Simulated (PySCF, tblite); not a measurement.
# C5H11GaS: geometry, infrared bands and NMR shifts

Wanted: the infrared bands and NMR shifts of C5H11GaS (`CS/C=[CH]/[Ga]([CH3])[CH3]`), by calculation.

Computed with tblite 0.8.0 and PySCF 2.14.0, with density-fitted response routines of our own, on a single molecule in the gas phase. Atoms are numbered from 0 throughout.

## Step 1: The molecule as given

18 atoms, charge 0, multiplicity 1; geometry from: force field or distance geometry start.

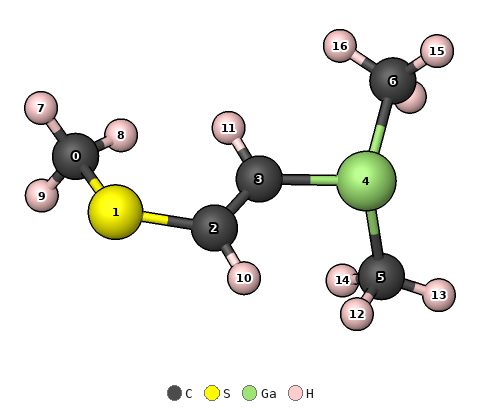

As it starts; carbon dark grey, sulfur yellow, gallium green, hydrogen pink, atoms numbered.

## Step 2: Optimising the geometry with GFN2-xTB

What the job is given:

```
{"job": {"kind": "relax", "xc": "GFN2-xTB", "basis": "xTB"}, "charge": 0, "multiplicity": 1}
C      3.379000    -0.341000    -0.699300
S      2.910100     0.789600     0.622100
C      1.148300     1.019800     0.714300
C      0.274800     0.070200     0.318100
Ga    -1.650700     0.037200     0.309100
C     -2.181200     1.572800    -0.894200
C     -2.238700    -1.841100    -0.352900
H      4.076100    -1.137200    -0.362900
H      2.475900    -0.802600    -1.156700
H      3.815100     0.271900    -1.522700
H      0.675600     1.936700     1.064800
H      0.767800    -0.860900    -0.029000
H     -1.622500     2.335500    -0.263000
H     -3.238500     1.853500    -0.996600
H     -1.676000     1.544000    -1.871100
H     -2.870600    -2.298500     0.437900
H     -1.313700    -2.452500    -0.531900
H     -2.739500    -1.691300    -1.327100
```

Run with:

```bash
> OMP_NUM_THREADS=1 python probes_run.py task.json out
```

The driver reads the jobs from task.json and runs them one after another.

What it wrote:

```text
step      E/eV     max force
  0    -561.17130    2.435
  1    -561.42617    1.511
  2    -561.59729    1.106
  3    -561.72600    1.004
  4    -561.87066    0.915
  5    -561.93916    0.723
  6    -562.00526    0.529
  7    -562.04372    0.546
  8    -562.07466    0.424
  9    -562.09722    0.410
 10    -562.12457    0.358
 11    -562.14626    0.412
 12    -562.16002    0.279
 13    -562.16996    0.307
 14    -562.17959    0.331
 15    -562.19066    0.317
 16    -562.20152    0.308
 17    -562.21044    0.264
 18    -562.21936    0.296
 19    -562.23075    0.285
 20    -562.24298    0.279
 21    -562.25321    0.235
 22    -562.26105    0.196
 23    -562.26766    0.198
 24    -562.27352    0.219
 25    -562.27819    0.170
 26    -562.28113    0.123
 27    -562.28313    0.113
 28    -562.28508    0.129
 29    -562.28718    0.128
 30    -562.28955    0.128
 31    -562.29217    0.150
 32    -562.29523    0.152
 33    -562.29935    0.203
 34    -562.30646    0.248
 35    -562.31706    0.358
 36    -562.32796    0.346
 37    -562.33640    0.211
 38    -562.34153    0.159
 39    -562.34503    0.144
 40    -562.34899    0.196
 41    -562.35399    0.223
 42    -562.35843    0.302
 43    -562.36486    0.152
 44    -562.37019    0.150
 45    -562.37523    0.205
 46    -562.38024    0.247
 47    -562.38562    0.176
 48    -562.38893    0.150
 49    -562.39167    0.160
 50    -562.39515    0.248
 51    -562.39858    0.254
 52    -562.40382    0.179
 53    -562.40936    0.150
 54    -562.41469    0.241
 55    -562.41962    0.298
 56    -562.42584    0.273
 57    -562.43255    0.173
 58    -562.43720    0.304
 59    -562.44116    0.306
 60    -562.44573    0.135
 61    -562.44833    0.138
 62    -562.44980    0.103
 63    -562.45143    0.103
 64    -562.45345    0.114
 65    -562.45626    0.110
 66    -562.45955    0.101
 67    -562.46266    0.110
 68    -562.46536    0.120
 69    -562.46728    0.156
 70    -562.46947    0.108
 71    -562.47155    0.080
 72    -562.47388    0.070
 73    -562.47451    0.059
 74    -562.47542    0.067
 75    -562.47640    0.072
 76    -562.47777    0.075
 77    -562.47895    0.086
 78    -562.47966    0.058
 79    -562.48012    0.049
 80    -562.48054    0.043
 81    -562.48127    0.065
 82    -562.48191    0.059
 83    -562.48241    0.052
 84    -562.48288    0.054
 85    -562.48364    0.061
 86    -562.48504    0.099
 87    -562.48707    0.132
 88    -562.48907    0.107
 89    -562.49034    0.068
 90    -562.49126    0.064
 91    -562.49191    0.077
 92    -562.49279    0.056
 93    -562.49351    0.055
 94    -562.49393    0.058
 95    -562.49433    0.055
 96    -562.49490    0.053
 97    -562.49562    0.052
 98    -562.49621    0.058
 99    -562.49660    0.041
100    -562.49693    0.051
101    -562.49727    0.036
102    -562.49778    0.045
103    -562.49852    0.065
104    -562.49897    0.049
105    -562.49926    0.039
106    -562.49952    0.036
107    -562.49983    0.037
108    -562.50018    0.037
109    -562.50053    0.037
110    -562.50088    0.039
111    -562.50127    0.040
112    -562.50173    0.045
113    -562.50217    0.050
114    -562.50247    0.033
115    -562.50264    0.022
116    -562.50275    0.021
117    -562.50285    0.022
118    -562.50295    0.022
119    -562.50304    0.023
120    -562.50316    0.025
121    -562.50331    0.033
122    -562.50351    0.037
123    -562.50379    0.034
124    -562.50417    0.039
125    -562.50468    0.042
126    -562.50525    0.047
127    -562.50568    0.044
128    -562.50592    0.046
129    -562.50604    0.027
130    -562.50614    0.023
131    -562.50625    0.022
132    -562.50631    0.021
133    -562.50637    0.015
134    -562.50641    0.014
135    -562.50644    0.012
136    -562.50648    0.012
137    -562.50653    0.014
138    -562.50659    0.017
139    -562.50666    0.019
140    -562.50674    0.019
141    -562.50682    0.019
142    -562.50689    0.016
143    -562.50695    0.015
144    -562.50702    0.015
145    -562.50708    0.017
146    -562.50714    0.013
147    -562.50719    0.014
148    -562.50724    0.013
149    -562.50729    0.020
150    -562.50735    0.021
151    -562.50742    0.029
152    -562.50747    0.018
153    -562.50750    0.014
154    -562.50752    0.013
155    -562.50754    0.011
156    -562.50755    0.009
```

The steps of the relaxation: (not every step is listed)

| step | energy from step 0 (eV) | largest force (eV/Å) |
| --- | --- | --- |
| 0 | 0.0000 | 2.4353 |
| 1 | -0.2549 | 1.5113 |
| 2 | -0.4260 | 1.1059 |
| 3 | -0.5547 | 1.0041 |
| 4 | -0.6994 | 0.9150 |
| 5 | -0.7679 | 0.7228 |
| 6 | -0.8340 | 0.5286 |
| 7 | -0.8724 | 0.5457 |
| 8 | -0.9034 | 0.4245 |
| 22 | -1.0897 | 0.1957 |
| 36 | -1.1567 | 0.3463 |
| 50 | -1.2238 | 0.2476 |
| 64 | -1.2822 | 0.1145 |
| 78 | -1.3084 | 0.0580 |
| 92 | -1.3215 | 0.0555 |
| 106 | -1.3282 | 0.0364 |
| 120 | -1.3319 | 0.0249 |
| 134 | -1.3351 | 0.0138 |
| 148 | -1.3359 | 0.0127 |
| 151 | -1.3361 | 0.0291 |
| 152 | -1.3362 | 0.0177 |
| 153 | -1.3362 | 0.0140 |
| 154 | -1.3362 | 0.0128 |
| 155 | -1.3362 | 0.0114 |
| 156 | -1.3363 | 0.0091 |

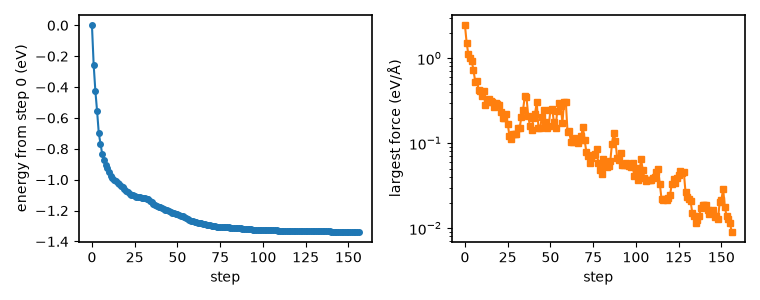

Energy and largest force along the relaxation.

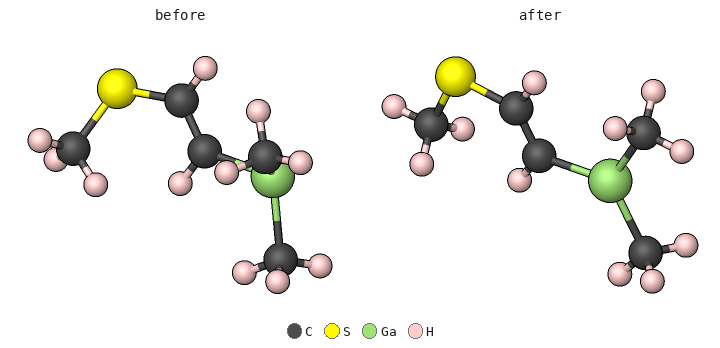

Before and after, at one scale.

Close pairs (by a distance rule), those that changed most:

| bond | before (Å) | after (Å) | change (Å) |
| --- | --- | --- | --- |
| C3–Ga4 | 1.926 | 2.022 | +0.096 |
| C5–H12 | 1.137 | 1.094 | -0.043 |
| Ga4–C6 | 2.077 | 2.045 | -0.032 |
| C0–H9 | 1.115 | 1.085 | -0.030 |
| C6–H16 | 1.123 | 1.094 | -0.029 |
| C0–H8 | 1.113 | 1.087 | -0.026 |
| C0–H7 | 1.110 | 1.086 | -0.024 |
| S1–C2 | 1.779 | 1.757 | -0.022 |

The next job starts from the end point, and lists it.

## Step 3: Infrared spectrum with GFN2-xTB

What the job is given:

```
{"job": {"kind": "ir", "xc": "GFN2-xTB", "basis": "xTB"}, "charge": 0, "multiplicity": 1}
C      3.671949    -0.340997    -0.306315
S      2.978889     1.335570    -0.278540
C      1.246192     1.044933    -0.321206
C      0.592515    -0.114907    -0.359573
Ga    -1.428731    -0.103829    -0.392517
C     -2.398645     1.692826    -0.398210
C     -2.412140    -1.896344    -0.415900
H      3.315903    -0.896662     0.556425
H      3.392160    -0.835667    -1.232351
H      4.749638    -0.225620    -0.256060
H      0.727295     1.996625    -0.310394
H      1.153996    -1.046814    -0.370064
H     -2.154170     2.287404     0.486632
H     -3.481777     1.541374    -0.410728
H     -2.133852     2.289591    -1.275820
H     -3.003113    -2.029907     0.495287
H     -1.718661    -2.739003    -0.491976
H     -3.106207    -1.952255    -1.259866
```

What it wrote:

```text
mode    cm-1     km/mol
  1      25.7      0.12
  2      39.2      1.68
  3      57.4      0.53
  4      62.7      0.63
  5      68.5      0.03
  6     113.0      3.06
  7     143.2      2.65
  8     163.9      3.23
  9     182.5     11.08
 10     185.9      1.60
 11     207.4      1.15
 12     329.0     13.00
 13     462.6     24.32
 14     515.5     67.25
 15     558.9      0.07
 16     573.2     50.29
 17     602.7    105.04
 18     617.2     84.60
 19     628.7     29.67
 20     648.7    198.27
 21     714.7     26.92
 22     755.1     25.98
 23     938.3      1.87
 24     947.0     12.11
 25     970.4     14.12
 26    1123.3     22.83
 27    1241.3      6.09
 28    1262.5      1.46
 29    1272.1      4.40
 30    1309.5      0.79
 31    1443.4      0.30
 32    1448.0      0.13
 33    1449.8      5.68
 34    1451.2      9.45
 35    1453.0      0.20
 36    1454.3      0.09
 37    1550.0    288.28
 38    2932.6     18.48
 39    2933.4      5.15
 40    2936.5      8.30
 41    2937.4     41.34
 42    2941.0     30.72
 43    2942.3     61.53
 44    2966.0     58.25
 45    3010.2      9.13
 46    3023.4      4.38
 47    3029.9      8.22
 48    3062.4      3.17
```

Which atoms move in the most intense modes:

| cm⁻¹ | km/mol | atoms |
| --- | --- | --- |
| 516 | 67.2 | C5 32 %, C6 29 %, Ga4 24 % |
| 573 | 50.3 | H16 24 %, H13 18 %, C3 10 % |
| 603 | 105.0 | H12 20 %, H14 20 %, H15 17 %, H17 15 % |
| 617 | 84.6 | C3 49 %, H11 13 % |
| 649 | 198.3 | H13 25 %, H16 22 %, C5 11 % |
| 1550 | 288.3 | C2 50 %, C3 46 % |
| 2942 | 61.5 | H12 31 %, H14 20 %, H17 17 %, H13 13 % |
| 2966 | 58.2 | H11 91 % |

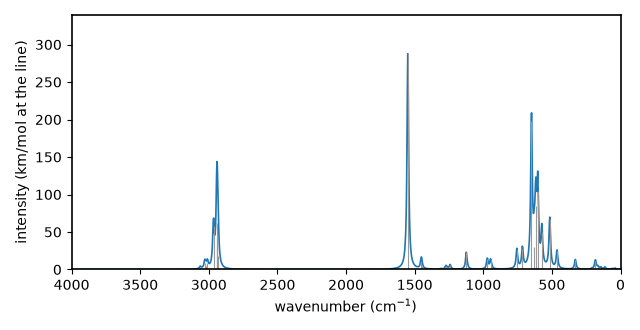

The infrared spectrum from these modes, unscaled. Lines are broadened to a width of 14 cm⁻¹ (Lorentzian).

## Step 4: Nuclear shieldings: PBE0/pcSseg-1

Same as in step 3 but for these lines:

```diff
@@ -1,2 +1,2 @@
-{"job": {"kind": "ir", "xc": "GFN2-xTB", "basis": "xTB"}, "charge": 0, "multiplicity": 1}
+{"job": {"kind": "nmr", "xc": "PBE0", "basis": "pcSseg-1"}, "charge": 0, "multiplicity": 1}
 C      3.671949    -0.340997    -0.306315
```

Method: GIAO PBE0/pcSseg-1 NMR shielding, non-relativistic, gas phase.

What it wrote:

```text
coarse grid: 66824 points
cycle   1  E = -2519.1640591827  dE = -2.230e-01  |g| = 1.070e+00  |ddm| = 3.894e+00
cycle   2  E = -2519.0859232747  dE =  7.814e-02  |g| = 1.271e+00  |ddm| = 1.333e+00
cycle   3  E = -2519.2969871067  dE = -2.111e-01  |g| = 8.822e-02  |ddm| = 8.353e-01
cycle   4  E = -2519.2976598611  dE = -6.728e-04  |g| = 4.953e-02  |ddm| = 1.285e-01
cycle   5  E = -2519.2983178650  dE = -6.580e-04  |g| = 1.197e-02  |ddm| = 6.055e-02
cycle   6  E = -2519.2983510513  dE = -3.319e-05  |g| = 3.038e-03  |ddm| = 1.206e-02
cycle   7  E = -2519.2983529906  dE = -1.939e-06  |g| = 9.680e-04  |ddm| = 2.982e-03
final grid: 140168 points
cycle   8  E = -2519.2983731725  dE =  2.410e-07  |g| = 1.396e-03  |ddm| = 2.478e-03
cycle   9  E = -2519.2983724015  dE =  7.709e-07  |g| = 2.190e-03  |ddm| = 3.327e-03
cycle  10  E = -2519.2983737030  dE = -1.301e-06  |g| = 1.586e-04  |ddm| = 2.018e-03
cycle  11  E = -2519.2983737091  dE = -6.126e-09  |g| = 3.380e-05  |ddm| = 1.494e-04
cycle  12  E = -2519.2983737094  dE = -3.074e-10  |g| = 5.856e-06  |ddm| = 4.350e-05
converged SCF energy = -2519.2983737094

GIAO shielding tensors (ppm)
atom      isotropic    diamagn.    paramagn.     s11        s22        s33       span
  0 C      169.910     251.959     -82.049    159.547    168.011    182.173     22.626
  1 S      451.507    1055.819    -604.312    253.880    435.300    665.341    411.462
  2 C       29.009     258.388    -229.379    -85.171     34.452    137.746    222.918
  3 C       49.213     259.427    -210.213    -65.302     34.485    178.458    243.761
  4 Ga    1145.653    2639.350   -1493.697    960.857   1216.835   1259.267    298.410
  5 C      189.407     252.758     -63.351    173.221    195.844    199.156     25.935
  6 C      185.253     252.761     -67.508    170.495    189.328    195.937     25.442
  7 H       29.488      31.815      -2.326     25.084     27.184     36.197     11.112
  8 H       29.498      30.932      -1.434     25.088     27.019     36.387     11.299
  9 H       29.562      27.378       2.184     24.629     26.765     37.293     12.664
 10 H       24.535      33.835      -9.299     19.951     23.031     30.623     10.672
 11 H       25.123      36.264     -11.140     20.437     23.036     31.897     11.459
 12 H       31.313      31.559      -0.246     26.420     28.798     38.723     12.303
 13 H       31.085      28.838       2.246     25.889     29.046     38.319     12.430
 14 H       31.335      30.682       0.653     26.484     28.760     38.760     12.276
 15 H       31.349      29.836       1.513     26.984     28.348     38.715     11.731
 16 H       31.065      31.854      -0.789     25.816     29.147     38.232     12.415
 17 H       31.304      28.848       2.457     26.748     28.534     38.631     11.883
```

Run time: 1.7 min. Hardware: 1 thread of Intel Xeon at 2.50GHz, shared host; peak memory 0.86 GiB.

Shifts follow as δ = σ(reference) − σ, with reference shieldings (ppm) from runs at the same level and on the same kind of geometry: ¹H TMS 31.72, ¹³C TMS 186.9, ³³S CS2 504. The references are single molecules in the gas phase. Atoms listed in one row are averaged.

| atoms | environment | σ (ppm) | δ (ppm) |
| --- | --- | --- | --- |
| C2 | alkene CH | 29.0 | 157.9 |
| C3 | alkene CH | 49.2 | 137.7 |
| C0 | methyl carbon bonded to S | 169.9 | 17.0 |
| C5, C6 | methyl carbon bonded to Ga | 187.3 | -0.4 |
| H10 | hydrogen on an alkene CH | 24.54 | 7.18 |
| H11 | hydrogen on an alkene CH | 25.12 | 6.59 |
| H7, H8, H9 | hydrogen on a methyl carbon bonded to S | 29.52 | 2.20 |
| H12, H13, H14, H15, H16, H17 | hydrogen on a methyl carbon bonded to Ga | 31.24 | 0.48 |
| S1 | sulfide sulfur | 452 | 52 |
| Ga4 | Ga bonded to 3 C | 1146 | – |

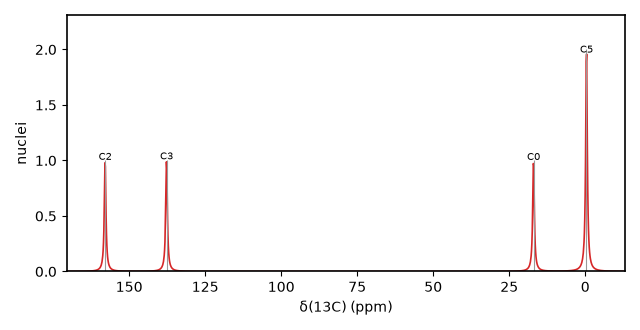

¹³C lines at the computed shifts, without couplings. Lines are broadened to a width of 0.63 ppm (Lorentzian).

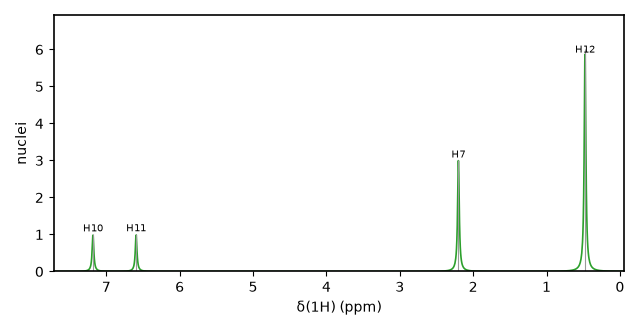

¹H lines at the computed shifts, without couplings. Lines are broadened to a width of 0.03 ppm (Lorentzian).

Charges from the same density, by scheme (e):

| atoms | Mulliken | IAO | Hirshfeld | ESP fit |
| --- | --- | --- | --- | --- |
| C0 | -0.41 | -0.51 | -0.12 | -0.40 |
| S1 | 0.05 | 0.17 | 0.02 | -0.11 |
| C2 | -0.24 | -0.23 | -0.07 | -0.14 |
| C3 | -0.50 | -0.47 | -0.21 | -0.48 |
| Ga4 | 0.95 | 0.80 | 0.48 | 0.80 |
| C5, C6 | -0.68 | -0.72 | -0.25 | -0.71 |

Hirshfeld charges:

C0 -0.12; S1 0.02; C2 -0.07; C3 -0.21; Ga4 0.48; C5 -0.25; C6 -0.25; H7 0.05; H8 0.05; H9 0.06; H10 0.04; H11 0.03; H12 0.03; H13 0.03; H14 0.03; H15 0.03; H16 0.03; H17 0.03

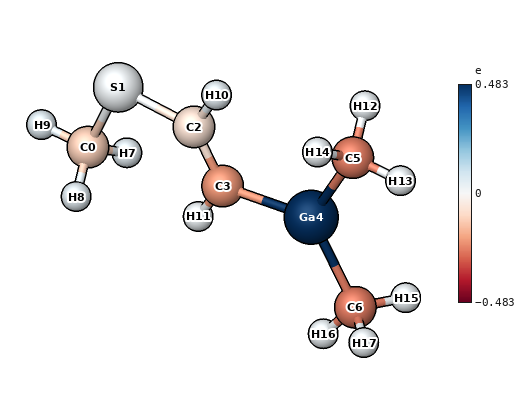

Hirshfeld charges, as colours on the atoms.

Mayer bond orders: C0–S1 1.01, S1–C2 1.09, C2–C3 1.75, C3–Ga4 0.79, Ga4–C5 0.89, Ga4–C6 0.89.

## Step 5: Results

| quantity | value |
| --- | --- |
| strongest single infrared mode (GFN2-xTB) | 1550 cm⁻¹, 288 km/mol |
| zero-point energy (GFN2-xTB) | 85.3 kcal/mol |
| ¹³C shifts against TMS (PBE0/pcSseg-1, means over atoms taken as alike) | 157.9, 137.7, 17.0, -0.4 ppm |
| ¹H shifts against TMS (PBE0/pcSseg-1, means over atoms taken as alike) | 7.18, 6.59, 2.20, 0.48 ppm |
| ³³S shifts against CS2 (PBE0/pcSseg-1) | 52 ppm |
| shieldings of Ga (PBE0/pcSseg-1) | Ga4 1145.7 ppm |

In words: Over 156 steps the energy fell by 1.336 eV; of the close pairs, C3–Ga4 changed most, 1.926 to 2.022 Å. All 48 modes are real, so the xTB geometry is a minimum. The strongest single mode, at 1550 cm⁻¹, moves mainly C2 and C3. GFN2-xTB is a fitted tight-binding method: band positions and strengths are rough. Its intensities can rank the bands wrongly. At PBE0/pcSseg-1: The widest tensor belongs to S1: span 411 ppm, with a paramagnetic part of -604 ppm. Spin-orbit coupling is left out, which matters for shieldings and couplings at and beside the heavy atoms.
